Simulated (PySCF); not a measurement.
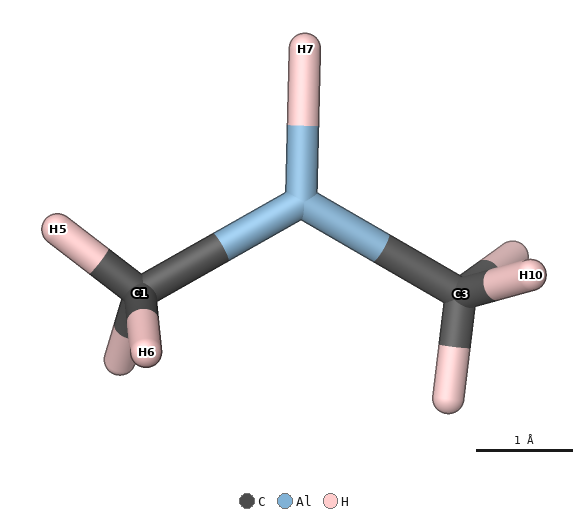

The structure as given in the input (stick view, seen at a tilt; atoms are numbered from 1 in the order of the input). Sticks mark near contacts.

## Run report: C$_{2}$H$_{7}$Al, single-point calculation

C$_{2}$H$_{7}$Al, computed with SCS-MP2/def2-SVPD, RHF (PySCF 2.14.0).

A bond length was changed on purpose from its optimised value.

## Input (run.py)
```python
from pyscf import gto, mp

mol = gto.M(
    atom='''
C     -2.388251     2.037903    -1.419154
Al     0.854330     0.333748    -0.952581
C      1.623638    -1.500798     2.158097
H     -3.965983     0.733236    -1.112829
H     -2.611050     2.878642    -3.290928
H     -2.617286     3.549873    -0.021324
H      2.949847     0.441463    -3.115939
H      0.045905    -1.559379     3.489032
H      2.271262    -3.743358     1.689982
H      3.234440    -0.635114     3.130928
''',
    basis='def2-svpd',
    spin=0,
    max_memory=1860,
    unit='bohr',
    charge=0,
    verbose=3,
)

mf = mol.RHF()
mf.conv_tol = 1e-10
mf.kernel()
if not mf.converged:
    mf = mf.newton().run(mf.mo_coeff, mf.mo_occ)

pt = mp.MP2(mf, frozen=7).run()
e_final = mf.e_tot + 1.2 * pt.e_corr_os + pt.e_corr_ss / 3
print('Final energy', e_final)
```

Run on 1 thread of Intel Xeon (Sapphire Rapids), 192 GiB of memory available, shared host.

Command:
```bash
OMP_NUM_THREADS=1 python run.py
```

## Log
```
converged SCF energy = -321.585682410417
E(RMP2) = -321.968403998279  E_corr = -0.382721587862058
E(SCS-RMP2) = -321.97790144851  E_corr = -0.392219038093067
Final energy -321.9779014485102
```

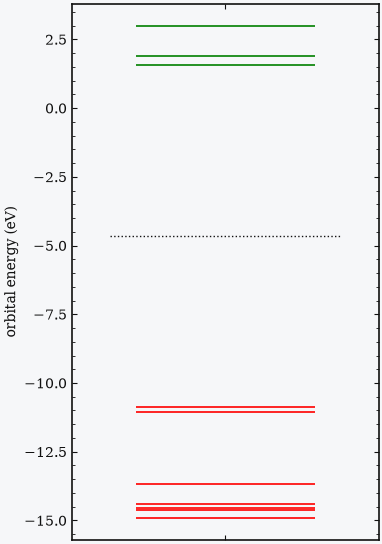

Orbital energies near the frontier (SCF reference); the dotted line parts filled from empty levels, and levels within 0.02 eV of each other stand side by side. Highest filled −10.87 eV, lowest empty 1.55 eV, 12.42 eV apart.

## Key numbers

```tsv
quantity	value
outcome	converged
total energy	−321.977901 hartree
SCF energy	−321.585682 hartree
correlation energy	−0.392219 hartree
basis functions	120
HOMO of the SCF reference	−10.87 eV
LUMO of the SCF reference	1.55 eV
wall time	3.9 s
peak memory	0.37 GiB
```
